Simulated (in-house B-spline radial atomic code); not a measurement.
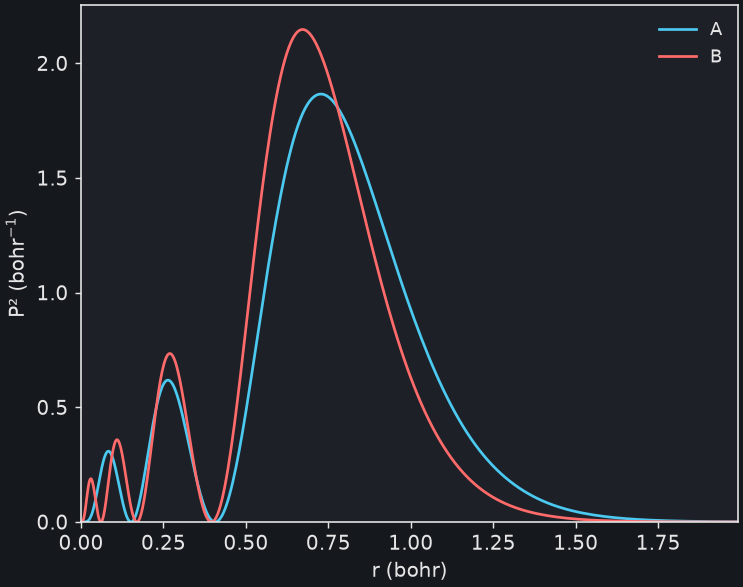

The neptunium ion Np¹⁹⁺ in the configuration 2s2 2p6 3s2 3p6 3d10 4s2 4p6 4d10 4f14 5s2 5p6 5d8 (open shells shared over both j by 2j + 1). The calculation used an in-house B-spline radial code at this level: Dirac-Hartree-Fock, average of configuration, Fermi nucleus, basis-set limit.

The plot shows the radial probability densities P² (large components) of 5p3/2 and 5d5/2.

**Which curve belongs to which orbital?**

A is 5d5/2; B is 5p3/2. 5p3/2: outer maximum at 0.672 bohr, ⟨r⟩ = 0.700 bohr, 3 nodes, eigenvalue −610.5 eV; 5d5/2: outer maximum at 0.727 bohr, ⟨r⟩ = 0.766 bohr, 2 nodes, eigenvalue −483.6 eV.

The calculation behind this took 0.89 s of wall time on one thread (processor not recorded).
